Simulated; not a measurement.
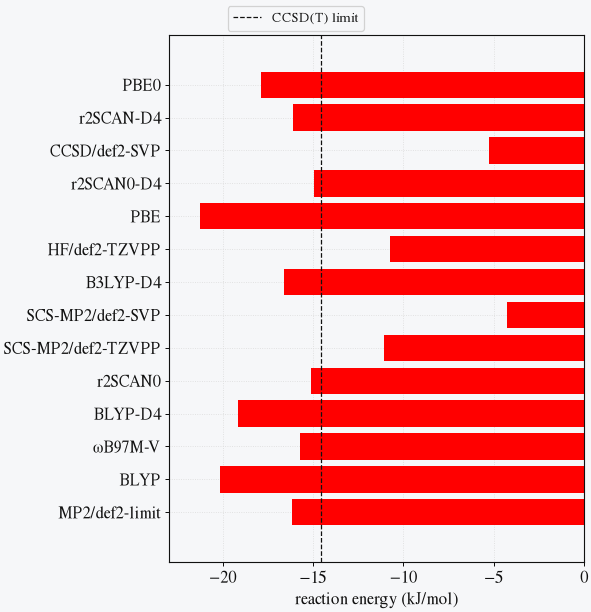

Electronic reaction energy of SiNH₂Cl (N[Si]Cl) [singlet] + HCl (Cl) → SiCl₂ (Cl[Si]Cl) [singlet] + NH₃ (N) (SMILES in brackets) at several levels (functionals in def2-TZVPP unless a basis is named), isolated molecules at PBE0-D4 triple-zeta geometries, minima by their frequencies, no zero-point or thermal terms. The line is frozen-core CCSD(T) at the basis limit (scheme: direct). No dispersion term is added to PBE0, PBE, r2SCAN0 and BLYP. The distance of CCSD/def2-SVP, SCS-MP2/def2-SVP and SCS-MP2/def2-TZVPP to the limit includes basis error.

Q: What range do the values span, the line included?

A: From −21.3 kJ/mol (PBE) to −4.3 kJ/mol (SCS-MP2/def2-SVP).

Q: Give the values.

A:
```csv
level,kJ/mol,less CCSD(T) limit
PBE0,−17.9,−3.3
r2SCAN-D4,−16.1,−1.5
CCSD/def2-SVP,−5.3,9.3
r2SCAN0-D4,−15.0,−0.4
PBE,−21.3,−6.7
HF/def2-TZVPP,−10.7,3.8
B3LYP-D4,−16.6,−2.0
SCS-MP2/def2-SVP,−4.3,10.3
SCS-MP2/def2-TZVPP,−11.1,3.5
r2SCAN0,−15.1,−0.5
BLYP-D4,−19.1,−4.6
ωB97M-V,−15.7,−1.2
BLYP,−20.1,−5.6
MP2/def2-limit,−16.2,−1.6
CCSD(T) limit,−14.6,0.0
```
